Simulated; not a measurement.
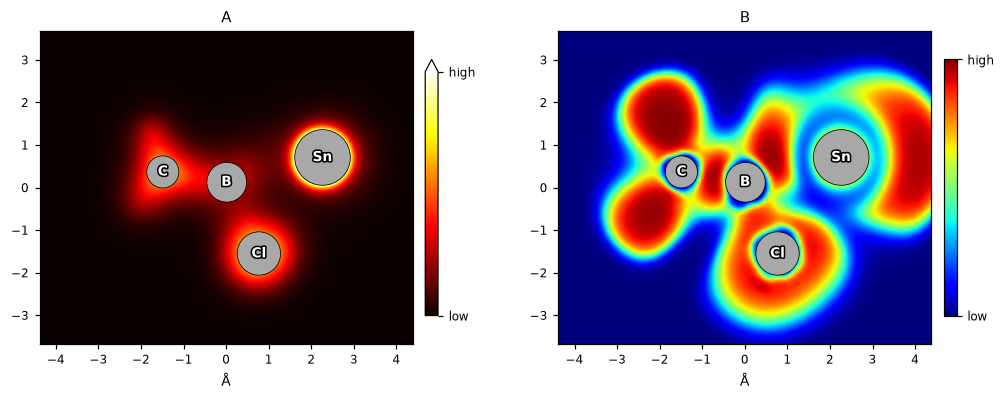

CH3BClSn (charge +1): 2 fields on the plane of atoms B2, Sn4 and Cl3, with unlabelled colour scales. Grey discs cover the atomic cores.

Geometry: r2SCAN-D4/def2-SVP; core potentials replace the inner electrons of Sn.

All numbers below come from isolated molecule in a Gaussian basis; Kohn-Sham density functional theory, functional PBE0.

```xyz
7

C     0.6799    0.4286   -2.4122
B     1.1338   -0.9554   -1.9663
Cl    1.7279   -2.2477   -3.1273
Sn    1.4989   -2.6937   -0.4683
H    -0.3921    0.3201   -2.6872
H     0.7128    1.1790   -1.6084
H     1.1915    0.8023   -3.3138
```

Question: Match the panels to the quantities (electron density and electron localisation function).

Answer: Panel A: electron density. Panel B: electron localisation function. From the grid: C–B (1.52 Å): ρ at the midpoint is about 1.5 e/Å³; the ELF peaks at about 0.95 between the atoms, as expected for localised, covalent bonding. B–Cl (1.84 Å): the density is about 1.2 e/Å³ at the midpoint; the ELF peaks at about 0.85 between the atoms: a shared but strongly polarised pair.

The run behind this (7 atoms in its input) took 25 s (wall time) on one thread of Intel Xeon at 2.5 GHz (Skylake/Cascade Lake). The command was `dft run input.yaml --threads 1 --pin off --max-ram 2610MiB --events-out events.jsonl --progress --plain --runs-dir runs`. The host was shared, and the program was a development build.
